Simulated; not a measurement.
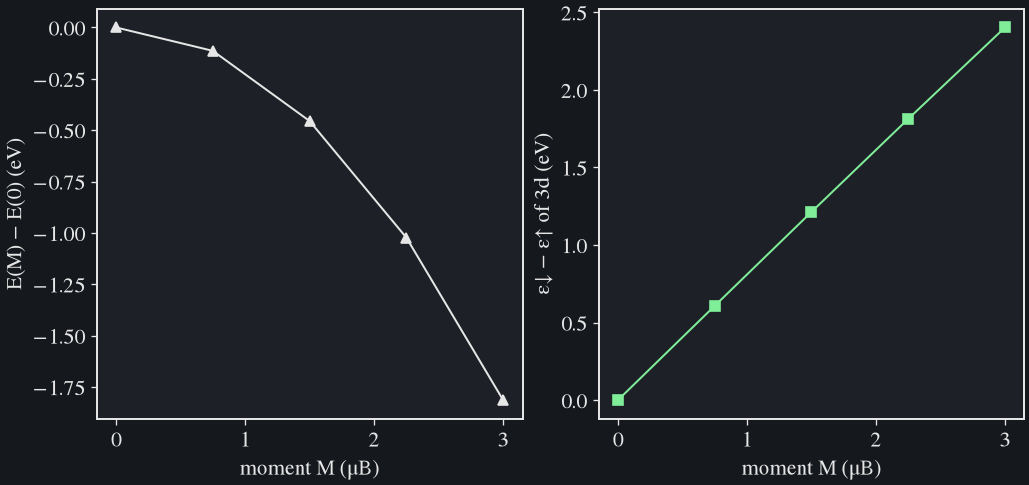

For V in [Ar] 3d3 4s2, the spin moment of the 3d shell is fixed at a series of values. Theory: non-relativistic Kohn-Sham, PBE, spin-polarised, spherical densities, point nucleus (computed with the in-house radial solver). The plot shows the energy and the exchange splitting.

Question: What is the spin-polarisation energy, and which exchange integral follows?

Answer: The energy falls with the moment, to −1.81 eV at M = 3 μB, the largest moment run, in line with Hund's first rule (at fractional spins the functional's fractional-spin error adds to the fall). A fit E = −I M²/4 gives an exchange integral I of about 0.81 eV, and the exchange splitting grows nearly in proportion to M, to 2.40 eV (0.80 eV per μB).

Time and hardware: 5 timed runs behind this took 0.13 to 0.14 s of wall time each (median 0.14 s), on one thread (processor not recorded).
